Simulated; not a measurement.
**BeSi: one candidate structure**

Where does BeSi go from the start given, litharge type (P4/nmm, No. 129)?

Program: an electronic-structure code. Level of theory: DFT PBE, scalar-relativistic, plane waves, PAW. These are calculated values, not measurements.

## Step 1: The starting structure

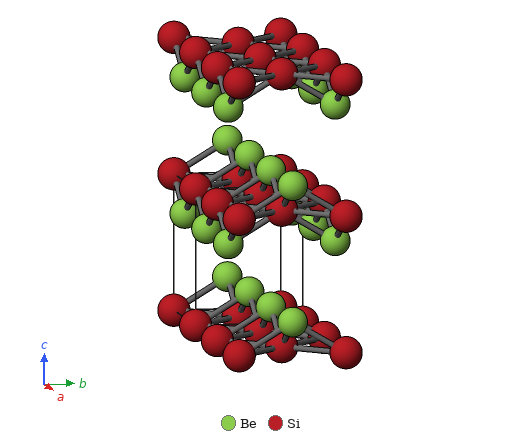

The starting structure, seen slightly off an axis (beryllium green, silicon red). 3×1×2 cells are drawn. Atoms on the faces are drawn again on the opposite ones.

Coordinates:

```
Be Si
1.0
     3.33400    0.00000    0.00000
     0.00000    3.33400    0.00000
     0.00000    0.00000    4.21280
Be Si
2 2
Direct
  0.00000 0.50000 0.23510
  0.50000 0.00000 0.76490
  0.00000 0.00000 0.00000
  0.50000 0.50000 0.00000
```

## Step 2: Probe: one point at the start

input.yaml reads:

```yaml
crystal:
  lattice:
    - [3.3340041961, 0.0, 0.0]
    - [0.0, 3.3340041961, 0.0]
    - [0.0, 0.0, 4.2128042152]
  atoms:
    - { symbol: Be, position: [0.0, 0.5, 0.2351] }
    - { symbol: Be, position: [0.5, 0.0, 0.7649] }
    - { symbol: Si, position: [0.0, 0.0, 0.0] }
    - { symbol: Si, position: [0.5, 0.5, 0.0] }
basis:
  ecutwfc: 420
kpoints:
  mp_grid: { grid: [6, 6, 4] }
hamiltonian:
  xc: pbe
scf:
  occupations: { method: gaussian, width: 0.1 }
  lower_state_search: "off"
output:
  forces: true
  stress: true
  eigenvalues: true
```

Started as:

```sh
dft run input.yaml --threads 1 --pin off --max-ram 2560MiB --backend cpu --events-out ev --progress --plain --runs-dir out
```

Log, shortened:

```text
[...]
SCF converged after 7 iterations
Free energy (F): -1451.069035 eV
[...]
E sigma→0 (E₀):  -1451.063732 eV
Entropy (-TS):   -0.010606 eV (-2.651 meV/atom)
Fermi energy:    8.681987 eV
[...]
--- Forces (eV/Å), atoms counted from 1 ---
  atom   1  Be     0.00000000     0.00000000     6.39983253
  atom   2  Be     0.00000000     0.00000000    -6.39983253
  atom   3  Si     0.00000000     0.00000000     0.00000000
  atom   4  Si     0.00000000     0.00000000    -0.00000000
[...]
--- Stress (GPa, compression-positive) ---
       63.966710       0.000000       0.000000
        0.000000      63.966710       0.000000
        0.000000       0.000000      38.461105
  P = ⅓ Tr σ = 55.4648 GPa (554.648 kbar)
--- Band table (eV; the first three rows and the last of 30) ---
  k-point 0: bands = ["-5.8720", "3.7621", "3.9281", "3.9281", "5.6786", "8.0266", "8.4110", "11.1883", "11.1883", "13.8638"]
[...]
```

Wall time 1.2 s (1 thread of Intel Xeon Platinum 8488C (Sapphire Rapids), shared host); peak memory 0.33 GiB.

From the probe: pressure 55.5 GPa, largest force 6.40 eV/Å, gap on this mesh none (metal). Stress or forces are large, so a loose relaxation on a coarse mesh comes first.

## Step 3: Rough relaxation on the coarse mesh

input.yaml, as its differences from that of step 2:

```diff
@@ -23 +23,6 @@
   eigenvalues: true
+relax:
+  adjacent_minimum: "off"
+  f_tol: 0.04
+  max_steps: 70
+  cell: { stress_tol: 0.4 }
```

Started as:

```sh
dft run input.yaml --threads 1 --pin off --max-ram 2560MiB --backend cpu --events-out ev --progress --plain --runs-dir out
```

Log:

```text
Warning: RAYON_NUM_THREADS=1 ignored (pool sized by the plan → 1); use --threads N
Engine: dft, x86_64-unknown-linux-gnu
Pseudopotentials: kind: paw
Pseudopotential: Be, paw, valence charge 2, recommended cutoff 420 eV (normal), Be.paw
Pseudopotential: Si, paw, valence charge 4, recommended cutoff 420 eV (normal), Si.paw
Functional definition: PBE
  parameter kappa = 0.804
  parameter beta = 0.06672455060314922
  exchange = pbe_x(kappa = kappa, mu = beta*pi^2/3)
  correlation = pbe_c(beta = beta)
Crystal: 4 atoms, lattice volume = 46.828 Å³
Basis set: ecut = 420 eV, 911 PW (Γ), exchange–correlation on 48×48×60 points (8 copies of the dense FFT grid, shifted against one another)
Bands: 10, of which v1, the nominal top of the filled ones, is band 6 counted from 1 (5 counted from 0)
Symmetry: 16 space group operations
Space group: P4/nmm (ITA 129), of the structure as read, at distance tolerance 3.6e-5 Å
k-points: 30 of 144
Non-local potential: Be, projectors of the file, l = 0: 2, l = 1: 2, l = 2: 1
Non-local potential: Si, projectors of the file, l = 0: 2, l = 1: 2, l = 2: 2
PAW form: soft (Blöchl's): semilocal exchange-correlation on the pseudo side does not see the compensation charge
PAW one-centre angular grid: Be, 110 points (default); XC on 64 Gauss nodes
PAW one-centre angular grid: Si, 110 points (default); XC on 64 Gauss nodes
Initial density: superposition of atomic densities (neutral atoms: chi_scale 0, normalization atom), corrected by the library's trained network
Initial wavefunctions: pseudopotential atomic-orbital guess
Functional: x = pbe(κ = 0.804, μ = 0.2195149727645171), c = pbe(β = 0.06672455060314922)
SCF iter   1: F=—  HF=-1451.071133 eV  |F-HF|=—  |Δ(HF+E_count)|=         —  Δρ=4.00e-3  dr2=8.96e-3  ethr=1.77e-3  ⟨swp⟩=6.4  Hψ=2475  notcnv=0
preconditioner: auto → none  [metal: Δε(μ)=0.047 eV  Ē_g=9.040 eV  σ=0.100 eV  W_gap=0.26  n_scr=6 (ndim 8)  ℏωp=18.8 eV  f_vac=0.000  D(μ)=2.02/eV (n_scr^D=18)  sad-step TF]
SCF iter   2: F=—  HF=-1451.069968 eV  |F-HF|=—  |Δ(HF+E_count)|=   1.17e-3  Δρ=2.62e-3  dr2=4.44e-3  ethr=7.46e-5  ⟨swp⟩=1.1  Hψ=546  notcnv=0
SCF iter   3: F=—  HF=-1451.069395 eV  |F-HF|=—  |Δ(HF+E_count)|=   5.72e-4  Δρ=8.51e-4  dr2=7.87e-4  ethr=3.70e-5  ⟨swp⟩=2.0  Hψ=452  notcnv=0
SCF iter   4: F=—  HF=-1451.069112 eV  |F-HF|=—  |Δ(HF+E_count)|=   2.83e-4  Δρ=3.09e-4  dr2=8.37e-5  ethr=6.56e-6  ⟨swp⟩=2.0  Hψ=447  notcnv=0
SCF iter   5: F=—  HF=-1451.069035 eV  |F-HF|=—  |Δ(HF+E_count)|=   7.68e-5  Δρ=4.51e-5  dr2=1.35e-6  ethr=6.98e-7  ⟨swp⟩=2.5  Hψ=483  notcnv=0
SCF iter   6: F=—  HF=-1451.069035 eV  |F-HF|=—  |Δ(HF+E_count)|=   2.70e-7  Δρ=1.56e-5  dr2=1.39e-7  ethr=1.13e-8  ⟨swp⟩=2.3  Hψ=473  notcnv=0
SCF iter   7: F=-1451.069035 eV  HF=-1451.069035 eV  |F-HF|=1.82e-9  |Δ(HF+E_count)|=   1.56e-8  Δρ=1.27e-6  dr2=5.67e-10  ethr=8.33e-10  ⟨swp⟩=4.6  Hψ=1091  notcnv=0
SCF 1 converged in 7 iterations: F = -1451.069035 eV  dr2 = 5.67e-10
relax step   1: F+E_penalty+E_count = -1451.06903497 eV  Δ(F+E_penalty+E_count) = +0.000e0 eV  max|allowed force component| = 6.400e0 eV/Å  Δτ_max = 0.0000 Å  P = +55.465 GPa  Ω = 46.828 Å³  (7 SCF iters, dr2 threshold 1.00e-7 eV, accepted)
Crystal: 4 atoms, lattice volume = 47.283 Å³
Basis set: ecut = 420 eV, 945 PW (Γ), exchange–correlation on 48×48×60 points (8 copies of the dense FFT grid, shifted against one another)
Initial density: handed on by an earlier stage of this run
Initial wavefunctions: those handed on with the density
SCF iter   1: F=—  HF=-1453.242370 eV  |F-HF|=—  |Δ(HF+E_count)|=         —  Δρ=1.93e-2  dr2=3.79e-1  ethr=3.10e-3  ⟨swp⟩=5.4  Hψ=2063  notcnv=0
preconditioner: auto → none  [metal: Δε(μ)=0.098 eV  Ē_g=8.676 eV  σ=0.100 eV  W_gap=0.46  n_scr=6 (ndim 8)  ℏωp=18.7 eV  f_vac=0.000  D(μ)=1.46/eV (n_scr^D=6)]
SCF iter   2: F=—  HF=-1453.129202 eV  |F-HF|=—  |Δ(HF+E_count)|=   1.13e-1  Δρ=5.55e-3  dr2=2.04e-2  ethr=3.10e-3  ⟨swp⟩=2.6  Hψ=736  notcnv=0  defer=1
SCF iter   3: F=—  HF=-1453.125754 eV  |F-HF|=—  |Δ(HF+E_count)|=   3.45e-3  Δρ=3.02e-3  dr2=2.45e-3  ethr=1.70e-4  ⟨swp⟩=2.5  Hψ=463  notcnv=0  defer=1
SCF iter   4: F=—  HF=-1453.126351 eV  |F-HF|=—  |Δ(HF+E_count)|=   5.98e-4  Δρ=4.62e-4  dr2=9.28e-5  ethr=2.05e-5  ⟨swp⟩=1.8  Hψ=375  notcnv=0  defer=1
SCF iter   5: F=—  HF=-1453.126416 eV  |F-HF|=—  |Δ(HF+E_count)|=   6.42e-5  Δρ=4.67e-5  dr2=8.25e-7  ethr=7.73e-7  ⟨swp⟩=2.3  Hψ=465  notcnv=0  defer=1
SCF iter   6: F=-1453.126416 eV  HF=-1453.126416 eV  |F-HF|=1.11e-9  |Δ(HF+E_count)|=   5.46e-7  Δρ=7.49e-6  dr2=2.72e-8  ethr=3.33e-9  ⟨swp⟩=6.2  Hψ=1590  notcnv=0
SCF 2 converged in 6 iterations: F = -1453.126416 eV  dr2 = 2.72e-8
relax step   2: F+E_penalty+E_count = -1453.12641609 eV  Δ(F+E_penalty+E_count) = -2.057e0 eV  max|allowed force component| = 4.253e0 eV/Å  Δτ_max = 0.1630 Å  P = +32.982 GPa  Ω = 47.283 Å³  energy of the carried Pulay correction = -1.071e-4 eV  (6 SCF iters, dr2 threshold 4.00e-7 eV, accepted)
Crystal: 4 atoms, lattice volume = 53.133 Å³
Basis set: ecut = 420 eV, 1019 PW (Γ), exchange–correlation on 48×48×60 points (8 copies of the dense FFT grid, shifted against one another)
SCF iter   1: F=—  HF=-1454.796590 eV  |F-HF|=—  |Δ(HF+E_count)|=         —  Δρ=2.09e-2  dr2=5.50e-1  ethr=3.10e-3  ⟨swp⟩=5.1  Hψ=2002  notcnv=0
preconditioner: auto → none  [metal: Δε(μ)=0.200 eV  Ē_g=7.999 eV  σ=0.100 eV  W_gap=0.50  n_scr=6 (ndim 8)  ℏωp=17.6 eV  f_vac=0.000  D(μ)=2.17/eV (n_scr^D=18)]
SCF iter   2: F=—  HF=-1454.622798 eV  |F-HF|=—  |Δ(HF+E_count)|=   1.74e-1  Δρ=6.55e-3  dr2=3.79e-2  ethr=3.10e-3  ⟨swp⟩=2.4  Hψ=759  notcnv=0  defer=2
SCF iter   3: F=—  HF=-1454.610177 eV  |F-HF|=—  |Δ(HF+E_count)|=   1.26e-2  Δρ=2.35e-3  dr2=2.68e-3  ethr=3.16e-4  ⟨swp⟩=2.5  Hψ=515  notcnv=0  defer=2
SCF iter   4: F=—  HF=-1454.609310 eV  |F-HF|=—  |Δ(HF+E_count)|=   8.67e-4  Δρ=8.55e-4  dr2=3.18e-4  ethr=2.23e-5  ⟨swp⟩=1.5  Hψ=376  notcnv=0  defer=2
SCF iter   5: F=—  HF=-1454.609399 eV  |F-HF|=—  |Δ(HF+E_count)|=   8.90e-5  Δρ=1.24e-4  dr2=6.13e-6  ethr=2.65e-6  ⟨swp⟩=2.1  Hψ=485  notcnv=0  defer=2
SCF iter   6: F=-1454.609398 eV  HF=-1454.609398 eV  |F-HF|=6.01e-9  |Δ(HF+E_count)|=   1.30e-6  Δρ=1.10e-5  dr2=4.29e-8  ethr=3.33e-9  ⟨swp⟩=6.9  Hψ=1712  notcnv=0
SCF 3 converged in 6 iterations: F = -1454.609398 eV  dr2 = 4.29e-8
relax step   3: F+E_penalty+E_count = -1454.60939757 eV  Δ(F+E_penalty+E_count) = -1.483e0 eV  max|allowed force component| = 1.391e0 eV/Å  Δτ_max = 0.1589 Å  P = +5.397 GPa  Ω = 53.133 Å³  energy of the carried Pulay correction = -1.396e-3 eV  (6 SCF iters, dr2 threshold 4.00e-7 eV, accepted)
[... from here on, the SCF cycles and remarks between the steps are left out ...]
relax step   4: F+E_penalty+E_count = -1454.91210972 eV  Δ(F+E_penalty+E_count) = -3.027e-1 eV  max|allowed force component| = 4.869e-1 eV/Å  Δτ_max = 0.1490 Å  P = -4.012 GPa  Ω = 54.575 Å³  energy of the carried Pulay correction = -1.691e-3 eV  (6 SCF iters, dr2 threshold 4.00e-7 eV, accepted)
relax step   5: F+E_penalty+E_count = -1455.18280912 eV  Δ(F+E_penalty+E_count) = -2.707e-1 eV  max|allowed force component| = 4.860e-1 eV/Å  Δτ_max = 0.1149 Å  P = -4.565 GPa  Ω = 52.040 Å³  energy of the carried Pulay correction = -1.167e-3 eV  (6 SCF iters, dr2 threshold 4.00e-7 eV, accepted)
relax step   6: F+E_penalty+E_count = -1455.39205159 eV  Δ(F+E_penalty+E_count) = -2.092e-1 eV  max|allowed force component| = 4.184e-1 eV/Å  Δτ_max = 0.1202 Å  P = -2.659 GPa  Ω = 48.733 Å³  energy of the carried Pulay correction = -4.412e-4 eV  (5 SCF iters, dr2 threshold 4.00e-7 eV, accepted)
relax step   7: F+E_penalty+E_count = -1455.51489287 eV  Δ(F+E_penalty+E_count) = -1.228e-1 eV  max|allowed force component| = 2.331e-1 eV/Å  Δτ_max = 0.1908 Å  P = -1.150 GPa  Ω = 45.854 Å³  energy of the carried Pulay correction = +2.326e-4 eV  (6 SCF iters, dr2 threshold 4.00e-7 eV, accepted)
relax step   8: F+E_penalty+E_count = -1455.53935554 eV  Δ(F+E_penalty+E_count) = -2.446e-2 eV  max|allowed force component| = 9.614e-2 eV/Å  Δτ_max = 0.0740 Å  P = +0.517 GPa  Ω = 44.941 Å³  energy of the carried Pulay correction = +4.549e-4 eV  (5 SCF iters, dr2 threshold 4.00e-7 eV, accepted)
relax step   9: F+E_penalty+E_count = -1455.54866646 eV  Δ(F+E_penalty+E_count) = -9.311e-3 eV  max|allowed force component| = 3.718e-2 eV/Å  Δτ_max = 0.0772 Å  P = +1.524 GPa  Ω = 44.165 Å³  energy of the carried Pulay correction = +6.476e-4 eV  (5 SCF iters, dr2 threshold 4.00e-7 eV, accepted)
relax step  10: F+E_penalty+E_count = -1455.54822154 eV  Δ(F+E_penalty+E_count) = +4.449e-4 eV  max|allowed force component| = 1.367e-3 eV/Å  Δτ_max = 0.0590 Å  P = -1.891 GPa  Ω = 45.613 Å³  energy of the carried Pulay correction = +2.909e-4 eV  (5 SCF iters, dr2 threshold 4.00e-7 eV, rejected (line search))
relax step  11: F+E_penalty+E_count = -1455.55338401 eV  Δ(F+E_penalty+E_count) = -4.718e-3 eV  max|allowed force component| = 6.623e-3 eV/Å  Δτ_max = 0.0288 Å  P = +0.010 GPa  Ω = 44.778 Å³  energy of the carried Pulay correction = +4.951e-4 eV  (6 SCF iters, accepted)
Basis set: ecut = 420 eV, 895 PW (Γ), exchange–correlation on 48×48×48 points (8 copies of the dense FFT grid, shifted against one another)
Initial wavefunctions: pseudopotential atomic-orbital guess (no wavefunctions were taken with the density)
iter 1 solved again at ethr=1.62e-8 eV; its pass at ethr=3.10e-3 eV (dr2=1.94e-6 eV) is discarded
SCF iter   1: F=—  HF=-1455.554150 eV  |F-HF|=—  |Δ(HF+E_count)|=         —  Δρ=9.50e-5  dr2=3.39e-7  ethr=1.62e-8  ⟨swp⟩=3.2  Hψ=3067  notcnv=0
preconditioner: auto → none  [metal: Δε(μ)=0.054 eV  Ē_g=8.766 eV  σ=0.100 eV  W_gap=0.29  n_scr=6 (ndim 8)  ℏωp=19.2 eV  f_vac=0.000  D(μ)=1.45/eV (n_scr^D=6)]
SCF iter   2: F=—  HF=-1455.554326 eV  |F-HF|=—  |Δ(HF+E_count)|=   1.76e-4  Δρ=4.81e-5  dr2=9.10e-8  ethr=2.83e-9  ⟨swp⟩=2.1  Hψ=480  notcnv=0
SCF iter   3: F=—  HF=-1455.554327 eV  |F-HF|=—  |Δ(HF+E_count)|=   9.63e-7  Δρ=4.42e-6  dr2=1.75e-8  ethr=7.58e-10  ⟨swp⟩=2.0  Hψ=486  notcnv=0
SCF iter   4: F=-1455.554327 eV  HF=-1455.554327 eV  |F-HF|=7.84e-11  |Δ(HF+E_count)|=   4.80e-9  Δρ=8.32e-7  dr2=2.67e-10  ethr=2.13e-11  ⟨swp⟩=2.6  Hψ=1131  notcnv=0
SCF 12 converged in 4 iterations: F = -1455.554327 eV  dr2 = 2.67e-10
relax step  12: F+E_penalty+E_count = -1455.55432717 eV  Δ(F+E_penalty+E_count) = -9.432e-4 eV  max|allowed force component| = 6.565e-3 eV/Å  Δτ_max = 0.0000 Å  P = +0.027 GPa  Ω = 44.778 Å³  stress off target by 3.84e-2 GPa  SCF on the basis re-selected at this cell (its energy is not comparable with the rows above)  (4 SCF iters)
basis re-selected at this cell: Δ(F+E_penalty+E_count) = -9.432e-4 eV, ΔP = +0.016 GPa vs the last step (what re-selecting the basis moved, of the pressure what is left beyond the Pulay correction that the steps carried, after the strain that the cell walked since its last selection, with what the two solves' SCF thresholds leave and, on support functions, any second-order correction that the steps lacked; it is no measure of the basis error at this ecutwfc). The dense FFT grid was sized anew with the basis: this SCF ran on 24×24×24 points, the steps before it on 24×24×30, so part of this shift can come from that change (see relax.cell in the input reference). This SCF's stress stands 3.84e-2 GPa from its target on what of the cell is left free (relax.cell.stress_tol is 4.00e-1 GPa) and its largest allowed force component is 6.56e-3 eV/Å (relax.f_tol is 4.00e-2 eV/Å): within both
SCF converged after 4 iterations
Free energy (F): -1455.554327 eV
Harris-Foulkes:  -1455.554327 eV  (|F-HF|=7.84e-11)
Internal energy: -1455.547080 eV  (E = F + TS)
E sigma→0 (E₀):  -1455.550704 eV
Entropy (-TS):   -0.007247 eV (-1.812 meV/atom)
Fermi energy:    10.087580 eV
--- Per-component energies (eV) ---
  E_band       = 52.168317
  E_kinetic    = 124.434875
  E_local      = 5.372665  (includes V_loc(G=0)·N_el)
  E_nonlocal   = 59.119064
  E_hartree    = 3.969550
  E_xc         = -151.628626
  E_vxc        = -137.533166  (∫ρ·V_xc dr)
  E_paw        = -1143.937145  (= ΣΔE_a)
  E_vpaw       = -7.164277  (= ΣTr[D̂ρ^β])
  E_aug_tail   = 0.000010  (compensation charges beyond the density's cutoff)
  E_ewald      = -352.877474
  E_smearing   = -0.007247  (= −TS)
  E_closure    = 0.000000  (closes the sum)
  Σ components = -1455.554327   (vs F -1455.554327, Δ=0.00e0)
--- Forces (eV/Å), atoms counted from 1 ---
  atom   1  Be     0.00000000     0.00000000     0.00656498
  atom   2  Be     0.00000000     0.00000000    -0.00656498
  atom   3  Si     0.00000000     0.00000000     0.00000000
  atom   4  Si     0.00000000     0.00000000    -0.00000000
  max |Σ_I F_I| component: 5.20e-18 eV/Å
--- Stress (GPa, compression-positive) ---
        0.038429       0.000000       0.000000
        0.000000       0.038429       0.000000
        0.000000       0.000000       0.003824
  P = ⅓ Tr σ = 0.0269 GPa (0.269 kbar)
--- Band table (eV; the first three rows and the last of 30) ---
  k-point 0: bands = ["-3.9416", "5.6158", "5.6158", "5.7249", "7.4945", "9.1866", "9.5085", "15.6570", "15.8545", "15.8545"]
  k-point 1: bands = ["-3.4289", "2.7791", "6.2675", "6.2675", "8.1563", "9.5048", "12.0056", "12.0056", "13.3071", "13.4786"]
  k-point 2: bands = ["-2.6193", "0.7659", "7.6450", "7.6450", "9.2800", "9.2800", "9.5059", "9.6522", "10.7646", "15.2529"]
  k-point 29: bands = ["3.0139", "3.0139", "3.0572", "3.0572", "4.3821", "4.3821", "7.4253", "7.4253", "21.5395", "21.5395"]
--- Relaxed structure (11 steps of the walk, 10 accepted, 1 SCFs on fresh bases) ---
  F+E_penalty+E_count = -1455.55432717 eV   max|allowed force component| = 6.565e-3 eV/Å   (the final SCF, on the basis selected at the relaxed cell)
  cell:  # Å, volume = 44.7783 Å³
    - [3.548984849033286, 1.4251549794206664e-33, 0.0]
    - [0.0, 3.548984849033286, 0.0]
    - [0.0, 0.0, 3.555163597655733]
  atoms:
    - { symbol: Be, position: [-1.6064834190526686e-34, 0.5000000000000001, 0.4907162594770975] }
    - { symbol: Be, position: [0.5000000000000001, 1.35389700841945e-36, 0.5092837405229023] }
    - { symbol: Si, position: [1.4629139237848592e-34, -4.512990028064735e-37, 1.6470962212939697e-18] }
    - { symbol: Si, position: [0.5000000000000001, 0.5000000000000001, 1.6470962212939697e-18] }
```

Wall time 14 s (1 thread of Intel Xeon Platinum 8488C (Sapphire Rapids), shared host); peak memory 0.34 GiB.

Relaxation path:

```
step  E - E(step 1) (eV/cell)  largest force component (eV/Å)  pressure (GPa)  volume (Å³)
   1                   0.0000                          6.3998           55.46        46.83
   2                  -2.0574                          4.2528           32.98        47.28
   3                  -3.5404                          1.3914            5.40        53.13
   4                  -3.8431                          0.4869           -4.01        54.57
   5                  -4.1138                          0.4860           -4.56        52.04
   6                  -4.3230                          0.4184           -2.66        48.73
   7                  -4.4459                          0.2331           -1.15        45.85
   8                  -4.4703                          0.0961            0.52        44.94
   9                  -4.4796                          0.0372            1.52        44.17
  10                  -4.4792                          0.0014           -1.89        45.61
  11                  -4.4843                          0.0066            0.01        44.78
  12                  -4.4853                          0.0066            0.03        44.78
```

Step 1 is the start. Step 12 repeats the geometry before it on a plane-wave basis chosen anew for that cell, so its energy need not be comparable with the rows above. Step 10 was tried and not accepted.

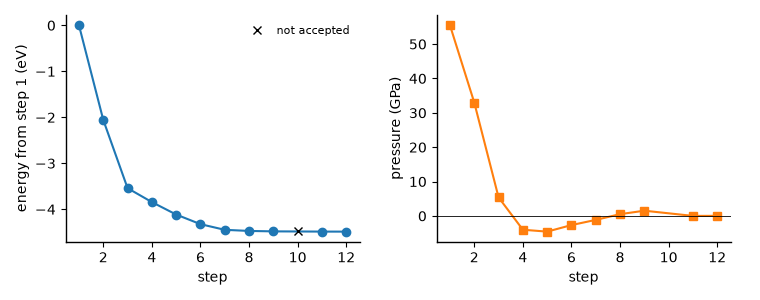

Energy and pressure along the relaxation.

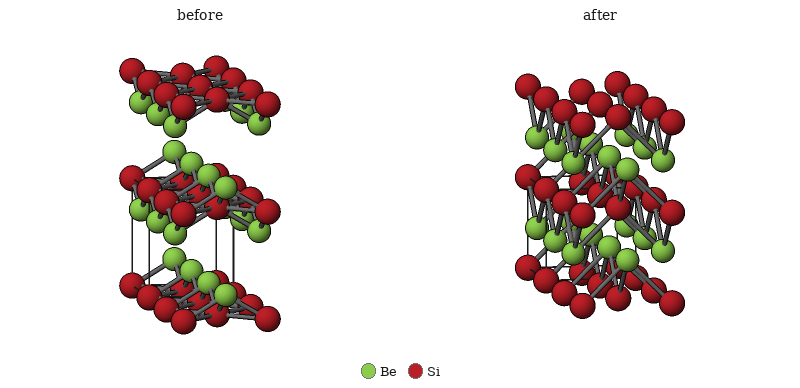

The structure before (left) and after (right) the relaxation, drawn at the same scale.

|  | before | after | change |
| --- | --- | --- | --- |
| a (Å) | 3.334 | 3.549 | +6.4 % |
| b (Å) | 3.334 | 3.549 | +6.4 % |
| c (Å) | 4.213 | 3.555 | -15.6 % |
| volume (Å³/atom) | 11.71 | 11.19 | -4.4 % |
| shortest distance (Å) | 1.939 | 2.488 | +28.3 % |
| space group (0.01 Å) | P4/nmm | P4/nmm | same |

Forces and stress were held to the start's 16 operations: a distortion of lower symmetry was not tested.

[end of part 1 of 3]
